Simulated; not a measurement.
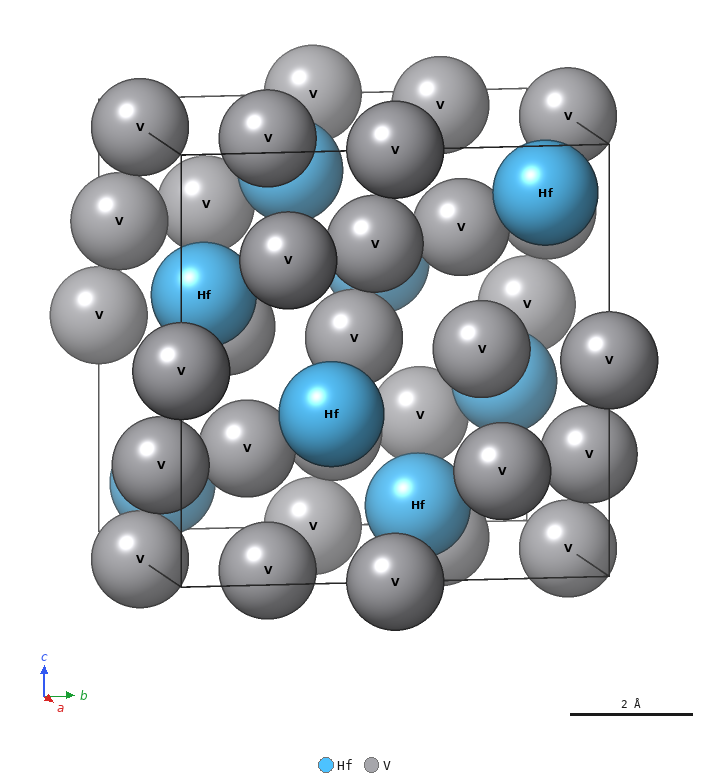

**Figure 1.** The starting structure (spheres-only view of the cell 4 times as large as that of the calculation, set on its symmetry axes, seen slightly off an axis). An atom can appear more than once, as a periodic image.

# Geometry relaxation, with input and output: HfV2

The run: geometry relaxation of HfV2 (Fd-3m, 6 atoms in the cell). Method and program: DFT, LDA, PAW with the program's default frozen-core files, scalar-relativistic, no spin polarisation.

The structure was built on a prototype by a generator; it need not be a known phase. It belongs to a series of runs on one base structure; here: cell and atoms relaxed, PAW files.

Input file
```yaml
crystal:
  lattice:
    - [0.0, 3.5843666223, 3.5843666223]
    - [3.5843666223, 0.0, 3.5843666223]
    - [3.5843666223, 3.5843666223, 0.0]
  atoms:
    - { symbol: Hf, position: [0.125, 0.125, 0.125] }
    - { symbol: Hf, position: [-0.125, -0.125, -0.125] }
    - { symbol: V, position: [0.5, 0.5, 0.5] }
    - { symbol: V, position: [0.5, 0.5, 0.0] }
    - { symbol: V, position: [0.5, 0.0, 0.5] }
    - { symbol: V, position: [0.0, 0.5, 0.5] }
kpoints:
  mp_grid: { grid: [8, 8, 8] }
scf:
  occupations: { method: fermi_dirac, width: 0.05 }
hamiltonian:
  xc: lda
  pseudopotentials: { kind: paw }
output:
  forces: true
  stress: true
relax:
  f_tol: 0.005
  max_steps: 50
  cell: {}
```

Hardware: 2 threads of Arm Neoverse V2, 24 GiB of memory available, shared host.

Launch command:
```bash
dft run input.yaml --threads 2 --pin off --max-ram 5120MiB --backend cpu --events-out ev --progress --plain --runs-dir out
```

Log
```
Engine: dft, aarch64-unknown-linux-gnu
Pseudopotentials: kind: paw
Pseudopotential: Hf, paw, valence charge 26, recommended cutoff 420 eV (normal), Hf.paw
Pseudopotential: V, paw, valence charge 13, recommended cutoff 420 eV (normal), V.paw
Functional definition: SPW92
  exchange = slater_x
  correlation = pw_c
Crystal: 6 atoms, lattice volume = 92.102 Å³
Basis set: ecut = 420 eV, 1807 PW (Γ)
Bands: 63, of which v1, the nominal top of the filled ones, is band 52 counted from 1 (51 counted from 0)
Symmetry: 48 space group operations
Space group: Fd-3m (ITA 227), of the structure as read, at distance tolerance 4.5e-5 Å
k-points: 29 of 512
Non-local potential: Hf, projectors of the file, l = 0: 3, l = 1: 2, l = 2: 2, l = 3: 3
Non-local potential: V, projectors of the file, l = 0: 3, l = 1: 2, l = 2: 3, l = 3: 1
PAW form: soft (Blöchl's): semilocal exchange-correlation on the pseudo side does not see the compensation charge
PAW frozen core: Hf, regenerated for the run's functional, and the local potential with it (the file was generated under x = pbe(κ = 0.804, μ = 0.2195149727645171), c = pbe(β = 0.06672455060314922))
PAW frozen core: V, regenerated for the run's functional, and the local potential with it (the file was generated under x = pbe(κ = 0.804, μ = 0.2195149727645171), c = pbe(β = 0.06672455060314922))
PAW one-centre angular grid: Hf, 590 points (default); XC on 64 Gauss nodes
PAW one-centre angular grid: V, 590 points (default); XC on 64 Gauss nodes
Initial density: superposition of atomic densities (neutral atoms: chi_scale 0, normalization atom), corrected by the library's trained network
Initial wavefunctions: pseudopotential atomic-orbital guess
Functional: x = slater, c = lda
SCF iter   1: F=—  HF=-42395.418407 eV  |F-HF|=—  |Δ(HF+E_count)|=         —  Δρ=7.61e-3  dr2=4.92e-2  ethr=1.77e-3  ⟨swp⟩=4.2  Hψ=5394  notcnv=0  defer=3
preconditioner: auto → Kerker (q_TF=auto, 2.784 Å⁻¹)  [metal: Δε(μ)=0.021 eV  Ē_g=12.177 eV  σ=0.050 eV  W_gap=0.11  n_scr=26 (ndim 8)  ℏωp=31.9 eV  f_vac=0.000  D(μ)=11.72/eV (n_scr^D=168)]
SCF iter   2: F=—  HF=-42395.414255 eV  |F-HF|=—  |Δ(HF+E_count)|=   4.15e-3  Δρ=4.16e-3  dr2=1.22e-2  ethr=4.74e-5  ⟨swp⟩=1.2  Hψ=2145  notcnv=0  defer=36
SCF iter   3: F=—  HF=-42395.413341 eV  |F-HF|=—  |Δ(HF+E_count)|=   9.14e-4  Δρ=1.03e-3  dr2=1.16e-3  ethr=1.17e-5  ⟨swp⟩=2.0  Hψ=2403  notcnv=0  defer=36
SCF iter   4: F=—  HF=-42395.412828 eV  |F-HF|=—  |Δ(HF+E_count)|=   5.13e-4  Δρ=4.45e-4  dr2=1.25e-4  ethr=1.11e-6  ⟨swp⟩=2.0  Hψ=3157  notcnv=0  defer=36
SCF iter   5: F=—  HF=-42395.412756 eV  |F-HF|=—  |Δ(HF+E_count)|=   7.17e-5  Δρ=1.04e-4  dr2=6.88e-6  ethr=1.20e-7  ⟨swp⟩=2.1  Hψ=2563  notcnv=0  defer=36
SCF iter   6: F=—  HF=-42395.412774 eV  |F-HF|=—  |Δ(HF+E_count)|=   1.73e-5  Δρ=2.48e-5  dr2=2.43e-7  ethr=6.61e-9  ⟨swp⟩=2.0  Hψ=3171  notcnv=0  defer=36
SCF iter   7: F=-42395.412774 eV  HF=-42395.412774 eV  |F-HF|=2.21e-8  |Δ(HF+E_count)|=   1.74e-8  Δρ=5.97e-6  dr2=2.43e-8  ethr=9.62e-11  ⟨swp⟩=4.2  Hψ=6426  notcnv=0
SCF 1 converged in 7 iterations: F = -42395.412774 eV  dr2 = 2.43e-8
  greatest PAW one-centre occupation: 1.000 electrons in one spin orbital (limit 2), on the V atom at site 5 (counted from 0), in its partial waves of l = 0
relax step   1: F+E_penalty+E_count = -42395.41277367 eV  Δ(F+E_penalty+E_count) = +0.000e0 eV  max|allowed force component| = 2.217e-18 eV/Å  Δτ_max = 0.0000 Å  P = -2.303 GPa  Ω = 92.102 Å³  (7 SCF iters, dr2 threshold 1.00e-7 eV, accepted)
Crystal: 6 atoms, lattice volume = 90.196 Å³
Initial density: handed on by an earlier stage of this run
Initial wavefunctions: those handed on with the density
iter 1 solved again at ethr=2.07e-6 eV; its pass at ethr=3.10e-3 eV (dr2=2.15e-3 eV) is discarded
SCF iter   1: F=—  HF=-42395.420770 eV  |F-HF|=—  |Δ(HF+E_count)|=         —  Δρ=1.47e-3  dr2=1.90e-3  ethr=2.07e-6  ⟨swp⟩=2.0  Hψ=8124  notcnv=0
preconditioner: auto → Kerker (q_TF=auto, 2.794 Å⁻¹)  [metal: Δε(μ)=0.011 eV  Ē_g=12.118 eV  σ=0.050 eV  W_gap=0.05  n_scr=26 (ndim 8)  ℏωp=32.2 eV  f_vac=0.000  D(μ)=11.24/eV (n_scr^D=168)]
SCF iter   2: F=—  HF=-42395.420538 eV  |F-HF|=—  |Δ(HF+E_count)|=   2.32e-4  Δρ=6.59e-4  dr2=3.22e-4  ethr=1.82e-6  ⟨swp⟩=2.0  Hψ=2125  notcnv=0
SCF iter   3: F=—  HF=-42395.420567 eV  |F-HF|=—  |Δ(HF+E_count)|=   2.90e-5  Δρ=2.04e-4  dr2=2.95e-5  ethr=3.10e-7  ⟨swp⟩=2.1  Hψ=3330  notcnv=0
SCF iter   4: F=—  HF=-42395.420560 eV  |F-HF|=—  |Δ(HF+E_count)|=   7.56e-6  Δρ=1.12e-4  dr2=7.82e-6  ethr=2.84e-8  ⟨swp⟩=2.2  Hψ=3224  notcnv=0
SCF iter   5: F=—  HF=-42395.420557 eV  |F-HF|=—  |Δ(HF+E_count)|=   2.59e-6  Δρ=3.28e-5  dr2=8.27e-7  ethr=7.52e-9  ⟨swp⟩=2.0  Hψ=2477  notcnv=0
SCF iter   6: F=-42395.420557 eV  HF=-42395.420557 eV  |F-HF|=4.58e-8  |Δ(HF+E_count)|=   2.38e-7  Δρ=8.82e-6  dr2=6.15e-8  ethr=5.77e-10  ⟨swp⟩=3.7  Hψ=5357  notcnv=0
SCF 2 converged in 6 iterations: F = -42395.420557 eV  dr2 = 6.15e-8
relax step   2: F+E_penalty+E_count = -42395.42055699 eV  Δ(F+E_penalty+E_count) = -7.783e-3 eV  max|allowed force component| = 3.913e-17 eV/Å  Δτ_max = 0.0000 Å  P = +1.170 GPa  Ω = 90.196 Å³  energy of the carried Pulay correction = +7.080e-4 eV  (6 SCF iters, dr2 threshold 6.00e-7 eV, accepted)
Crystal: 6 atoms, lattice volume = 90.830 Å³
iter 1 solved again at ethr=1.36e-7 eV; its pass at ethr=3.10e-3 eV (dr2=1.42e-4 eV) is discarded
SCF iter   1: F=—  HF=-42395.422597 eV  |F-HF|=—  |Δ(HF+E_count)|=         —  Δρ=4.82e-4  dr2=2.04e-4  ethr=1.36e-7  ⟨swp⟩=2.0  Hψ=7779  notcnv=0
preconditioner: auto → Kerker (q_TF=auto, 2.791 Å⁻¹)  [metal: Δε(μ)=0.009 eV  Ē_g=12.126 eV  σ=0.050 eV  W_gap=0.05  n_scr=26 (ndim 8)  ℏωp=32.1 eV  f_vac=0.000  D(μ)=11.47/eV (n_scr^D=168)]
SCF iter   2: F=—  HF=-42395.422573 eV  |F-HF|=—  |Δ(HF+E_count)|=   2.36e-5  Δρ=2.12e-4  dr2=3.34e-5  ethr=1.36e-7  ⟨swp⟩=2.9  Hψ=3440  notcnv=0
SCF iter   3: F=—  HF=-42395.422576 eV  |F-HF|=—  |Δ(HF+E_count)|=   3.08e-6  Δρ=6.81e-5  dr2=3.20e-6  ethr=3.21e-8  ⟨swp⟩=2.0  Hψ=3247  notcnv=0
SCF iter   4: F=—  HF=-42395.422575 eV  |F-HF|=—  |Δ(HF+E_count)|=   8.25e-7  Δρ=3.54e-5  dr2=8.23e-7  ethr=3.08e-9  ⟨swp⟩=2.2  Hψ=3225  notcnv=0
iter 5 did not close the SCF: its close was put off for the readings that it lacked (scf_convergence_deferred on its scf_iter line)
SCF iter   5: F=-42395.422575 eV  HF=-42395.422575 eV  |F-HF|=5.50e-8  |Δ(HF+E_count)|=   2.35e-7  Δρ=1.05e-5  dr2=8.73e-8  ethr=7.91e-10  ⟨swp⟩=2.0  Hψ=2274  notcnv=0
SCF iter   6: F=-42395.422575 eV  HF=-42395.422575 eV  |F-HF|=3.32e-9  |Δ(HF+E_count)|=   2.30e-8  Δρ=2.73e-6  dr2=5.87e-9  ethr=8.40e-11  ⟨swp⟩=1.6  Hψ=5292  notcnv=0
SCF 3 converged in 6 iterations: F = -42395.422575 eV  dr2 = 5.87e-9
  greatest PAW one-centre occupation: 1.000 electrons in one spin orbital (limit 2), on the V atom at site 2 (counted from 0), in its partial waves of l = 0
relax step   3: F+E_penalty+E_count = -42395.42257503 eV  Δ(F+E_penalty+E_count) = -2.018e-3 eV  max|allowed force component| = 1.906e-17 eV/Å  Δτ_max = 0.0000 Å  P = -0.022 GPa  Ω = 90.830 Å³  energy of the carried Pulay correction = +4.711e-4 eV  (6 SCF iters, dr2 threshold 6.00e-7 eV, accepted)
Initial wavefunctions: pseudopotential atomic-orbital guess (no wavefunctions were taken with the density)
iter 1 solved again at ethr=7.47e-8 eV; its pass at ethr=3.10e-3 eV (dr2=7.77e-5 eV) is discarded
SCF iter   1: F=—  HF=-42395.422168 eV  |F-HF|=—  |Δ(HF+E_count)|=         —  Δρ=1.40e-5  dr2=3.12e-8  ethr=7.47e-8  ⟨swp⟩=3.0  Hψ=9511  notcnv=0
preconditioner: auto → Kerker (q_TF=auto, 2.791 Å⁻¹)  [metal: Δε(μ)=0.010 eV  Ē_g=12.124 eV  σ=0.050 eV  W_gap=0.05  n_scr=26 (ndim 8)  ℏωp=32.1 eV  f_vac=0.000  D(μ)=11.46/eV (n_scr^D=168)]
SCF iter   2: F=—  HF=-42395.422167 eV  |F-HF|=—  |Δ(HF+E_count)|=   1.41e-6  Δρ=1.02e-5  dr2=6.32e-8  ethr=3.00e-11  ⟨swp⟩=3.1  Hψ=4224  notcnv=0
SCF iter   3: F=—  HF=-42395.422167 eV  |F-HF|=—  |Δ(HF+E_count)|=   8.22e-9  Δρ=5.34e-6  dr2=1.54e-8  ethr=3.00e-11  ⟨swp⟩=2.0  Hψ=2884  notcnv=0
SCF iter   4: F=—  HF=-42395.422167 eV  |F-HF|=—  |Δ(HF+E_count)|=   4.57e-9  Δρ=8.03e-7  dr2=8.86e-10  ethr=1.48e-11  ⟨swp⟩=2.0  Hψ=2625  notcnv=0
SCF iter   5: F=—  HF=-42395.422167 eV  |F-HF|=—  |Δ(HF+E_count)|=  2.33e-10  Δρ=4.36e-7  dr2=2.78e-10  ethr=1.00e-12  ⟨swp⟩=2.0  Hψ=2841  notcnv=0
SCF iter   6: F=-42395.422167 eV  HF=-42395.422167 eV  |F-HF|=1.46e-11  |Δ(HF+E_count)|=  1.46e-11  Δρ=6.66e-8  dr2=4.06e-12  ethr=1.00e-12  ⟨swp⟩=3.1  Hψ=6810  notcnv=0
SCF 4 converged in 6 iterations: F = -42395.422167 eV  dr2 = 4.06e-12
relax step   4: F+E_penalty+E_count = -42395.42216662 eV  Δ(F+E_penalty+E_count) = +4.084e-4 eV  max|allowed force component| = 1.679e-17 eV/Å  Δτ_max = 0.0000 Å  P = -0.032 GPa  Ω = 90.830 Å³  stress off target by 3.25e-2 GPa  SCF on the basis re-selected at this cell (its energy is not comparable with the rows above)  (6 SCF iters)
```

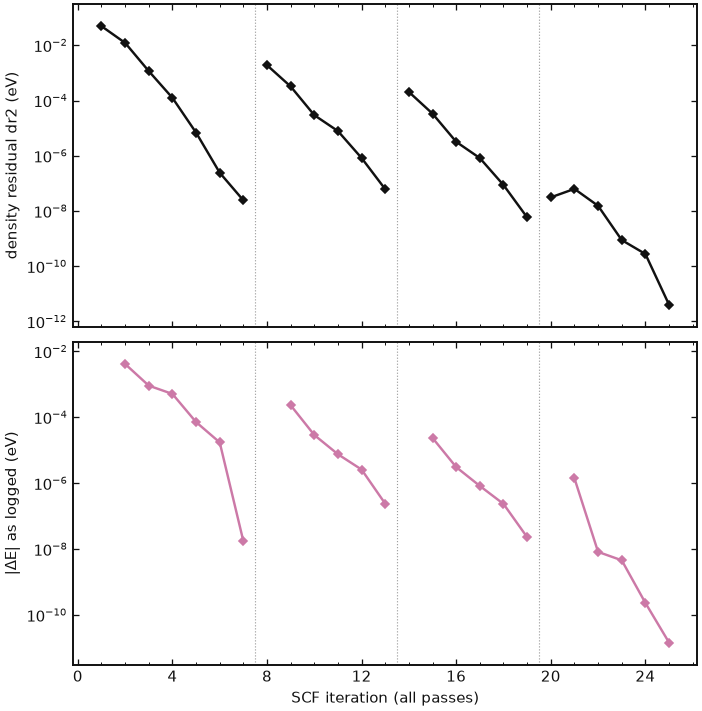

**Figure 2.** Convergence of the self-consistent field: density residual dr2 and size of the energy change against the SCF iteration. The dotted lines part the SCF passes of the relaxation: geometry steps, rejected trials and re-solves on a re-selected basis. The passes take 7, 6, 6 and 6 iterations.

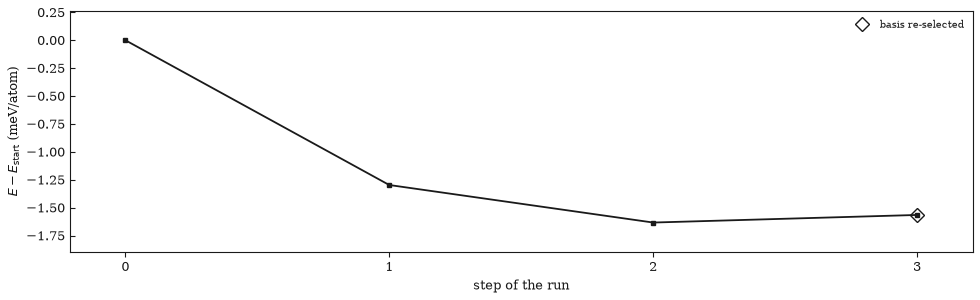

**Figure 3.** Progress of the relaxation, step by step (the first geometry is step 0 here and step 1 in the log). The atoms keep their places relative to the cell (all moves are under 0.005 Å). The volume changes by −1.4 %, with a = b = c 7.169 → 7.136 Å (−0.5 %). Among the contacts that change: Hf1–Hf2 3.104 → 3.090 Å, Hf1–V3 2.972 → 2.958 Å, V3–V4 2.535 → 2.523 Å. The space group stays Fd-3m (No. 227). After 2 geometry steps the energy has fallen by 1.6 meV per atom. All forces vanish by symmetry, so only the cell relaxes. The pressure goes from −2.30 to −0.03 GPa. A last SCF at the same geometry on a re-selected plane-wave basis shifts the energy by +0.1 meV per atom. (Atoms are counted from 1 in the order of the input.)

```
basis re-selected at this cell: Δ(F+E_penalty+E_count) = +4.084e-4 eV, ΔP = -0.010 GPa vs the last step (what re-selecting the basis moved, of the pressure what is left beyond the Pulay correction that the steps carried, after the strain that the cell walked since its last selection, with what the two solves' SCF thresholds leave and, on support functions, any second-order correction that the steps lacked; it is no measure of the basis error at this ecutwfc). This SCF's stress stands 3.25e-2 GPa from its target on what of the cell is left free (relax.cell.stress_tol is 5.00e-2 GPa) and its largest allowed force component is 1.68e-17 eV/Å (relax.f_tol is 5.00e-3 eV/Å): within both
SCF converged after 6 iterations
Free energy (F): -42395.422167 eV
Harris-Foulkes:  -42395.422167 eV  (|F-HF|=1.46e-11)
Internal energy: -42395.328408 eV  (E = F + TS)
E sigma→0 (E₀):  -42395.375287 eV
Entropy (-TS):   -0.093759 eV (-15.626 meV/atom)
Fermi energy:    19.071386 eV
--- Per-component energies (eV) ---
  E_band       = -340.584980
  E_kinetic    = 2209.572582
  E_local      = -13307.235777  (includes V_loc(G=0)·N_el)
  E_nonlocal   = -2623.041816
  E_hartree    = 6277.446051
  E_xc         = -1117.282410
  E_vxc        = -1198.914606  (∫ρ·V_xc dr)
  E_paw        = -17623.110935  (= ΣΔE_a)
  E_vpaw       = 2024.141622  (= ΣTr[D̂ρ^β])
  E_aug_tail   = 0.001002  (compensation charges beyond the density's cutoff)
  E_ewald      = -16217.976189
  E_core_change = 6.299084  (= ΣΔE_core)
  E_smearing   = -0.093759  (= −TS)
  E_closure    = -0.000000  (closes the sum)
  Σ components = -42395.422167   (vs F -42395.422167, Δ=0.00e0)
--- Forces (eV/Å), atoms counted from 1 ---
  atom   1  Hf     0.00000000    -0.00000000    -0.00000000
  atom   2  Hf    -0.00000000     0.00000000     0.00000000
  atom   3  V      0.00000000    -0.00000000     0.00000000
  atom   4  V      0.00000000    -0.00000000    -0.00000000
  atom   5  V      0.00000000    -0.00000000    -0.00000000
  atom   6  V      0.00000000    -0.00000000     0.00000000
  max |Σ_I F_I| component: 2.46e-18 eV/Å
--- Stress (GPa, compression-positive) ---
       -0.032498       0.000000       0.000000
        0.000000      -0.032498       0.000000
        0.000000       0.000000      -0.032498
  P = ⅓ Tr σ = -0.0325 GPa (-0.325 kbar)
--- Relaxed structure (3 steps of the walk, 3 accepted, 1 SCFs on fresh bases) ---
  F+E_penalty+E_count = -42395.42216662 eV   max|allowed force component| = 1.679e-17 eV/Å   (the final SCF, on the basis selected at the relaxed cell)
  cell:  # Å, volume = 90.8296 Å³
    - [1.0190744065791177e-34, 3.567788303455937, 3.567788303455937]
    - [3.567788303455937, -7.32459729728741e-35, 3.567788303455937]
    - [3.567788303455937, 3.567788303455937, -2.2292252643918197e-35]
  atoms:
    - { symbol: Hf, position: [0.125, 0.125, 0.125] }
    - { symbol: Hf, position: [-0.125, -0.125, -0.125] }
    - { symbol: V, position: [0.5, 0.5, 0.5] }
    - { symbol: V, position: [0.5, 0.5, 0.0] }
    - { symbol: V, position: [0.5, 0.0, 0.5] }
    - { symbol: V, position: [0.0, 0.5, 0.5] }
```

Trajectory as extended XYZ (Å, eV, eV/Å), 4 frames, from step=1 to step=4
```
6
Lattice="0.0000 3.5844 3.5844 3.5844 0.0000 3.5844 3.5844 3.5844 0.0000" Properties=species:S:1:pos:R:3:forces:R:3 step=1 energy=-42395.41277 pressure_GPa=-2.30
Hf    0.8961    0.8961    0.8961    0.0000   0.0000   0.0000
Hf   -0.8961   -0.8961   -0.8961    0.0000   0.0000   0.0000
V     3.5844    3.5844    3.5844    0.0000   0.0000   0.0000
V     1.7922    1.7922    3.5844    0.0000   0.0000   0.0000
V     1.7922    3.5844    1.7922    0.0000   0.0000   0.0000
V     3.5844    1.7922    1.7922    0.0000   0.0000   0.0000
6
Lattice="0.0000 3.5595 3.5595 3.5595 0.0000 3.5595 3.5595 3.5595 0.0000" Properties=species:S:1:pos:R:3:forces:R:3 step=2 energy=-42395.42056 pressure_GPa=1.17
Hf    0.8899    0.8899    0.8899    0.0000   0.0000   0.0000
Hf   -0.8899   -0.8899   -0.8899    0.0000   0.0000   0.0000
V     3.5595    3.5595    3.5595    0.0000   0.0000   0.0000
V     1.7797    1.7797    3.5595    0.0000   0.0000   0.0000
V     1.7797    3.5595    1.7797    0.0000   0.0000   0.0000
V     3.5595    1.7797    1.7797    0.0000   0.0000   0.0000
6
Lattice="0.0000 3.5678 3.5678 3.5678 0.0000 3.5678 3.5678 3.5678 0.0000" Properties=species:S:1:pos:R:3:forces:R:3 step=3 energy=-42395.42257 pressure_GPa=-0.02
Hf    0.8919    0.8919    0.8919    0.0000   0.0000   0.0000
Hf   -0.8919   -0.8919   -0.8919    0.0000   0.0000   0.0000
V     3.5678    3.5678    3.5678    0.0000   0.0000   0.0000
V     1.7839    1.7839    3.5678    0.0000   0.0000   0.0000
V     1.7839    3.5678    1.7839    0.0000   0.0000   0.0000
V     3.5678    1.7839    1.7839    0.0000   0.0000   0.0000
6
Lattice="0.0000 3.5678 3.5678 3.5678 0.0000 3.5678 3.5678 3.5678 0.0000" Properties=species:S:1:pos:R:3:forces:R:3 step=4 energy=-42395.42217 pressure_GPa=-0.03
Hf    0.8919    0.8919    0.8919    0.0000   0.0000   0.0000
Hf   -0.8919   -0.8919   -0.8919    0.0000   0.0000   0.0000
V     3.5678    3.5678    3.5678    0.0000   0.0000   0.0000
V     1.7839    1.7839    3.5678    0.0000   0.0000   0.0000
V     1.7839    3.5678    1.7839    0.0000   0.0000   0.0000
V     3.5678    1.7839    1.7839    0.0000   0.0000   0.0000
```

Results in brief

| quantity | value |
| --- | --- |
| outcome | converged |
| space group (tolerance 0.01 Å) | Fd-3m (227) |
| electrons treated | 104 |
| free energy | −42395.4222 eV |
| Fermi energy | 19.071 eV |
| pressure | −0.03 GPa |
| final volume | 90.83 Å³ |
| largest force (length of the vector) at the end | under 0.001 eV/Å |
| final cell | a = 5.046 Å, b = 5.046 Å, c = 5.046 Å, α = 60.00°, β = 60.00°, γ = 60.00° |
| wall time | 15 s (CPU time 30 s) |
| peak memory | 0.47 GiB |

Remarks

The run has no spin polarisation, so a magnetic state may lie lower. Spin–orbit coupling is left out, which matters for Hf.
